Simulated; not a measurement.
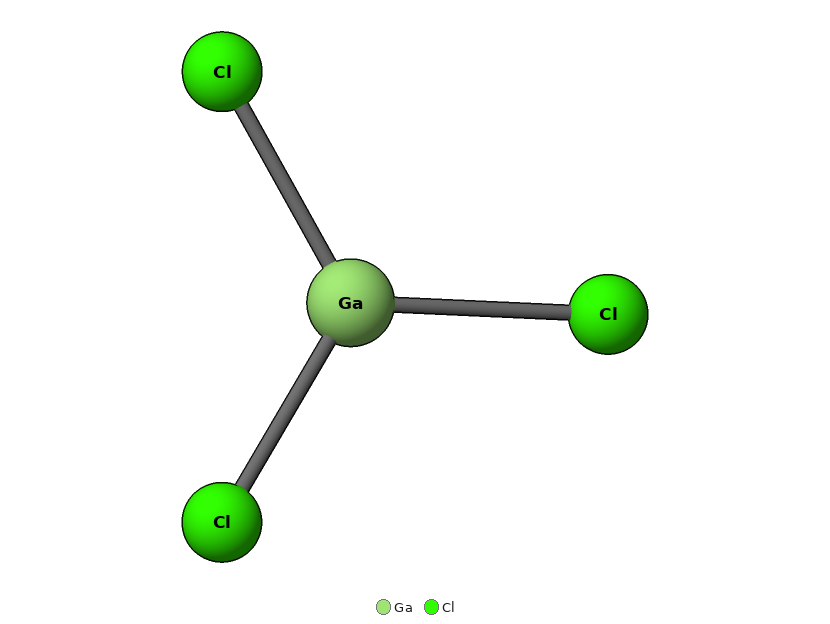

Sticks follow a distance rule. Harmonic vibrations computed with RKS PBE0-D4/def2-TZVP at a stationary point of the same level.

### How many imaginary frequencies does it have?

A minimum: no imaginary frequency, and the lowest mode lies at 123 cm⁻¹.

### List the wavenumbers.

6 modes: 123, 124, 139, 381, 471, 471 cm⁻¹.

Run time: a run of the PBE0-D4/def2-TZVP vibrational analysis behind this (4 atoms in its input) needed 8.5 s of wall time on 8 threads of Intel Xeon 6975P-C. The host was shared, and the program was a development build.
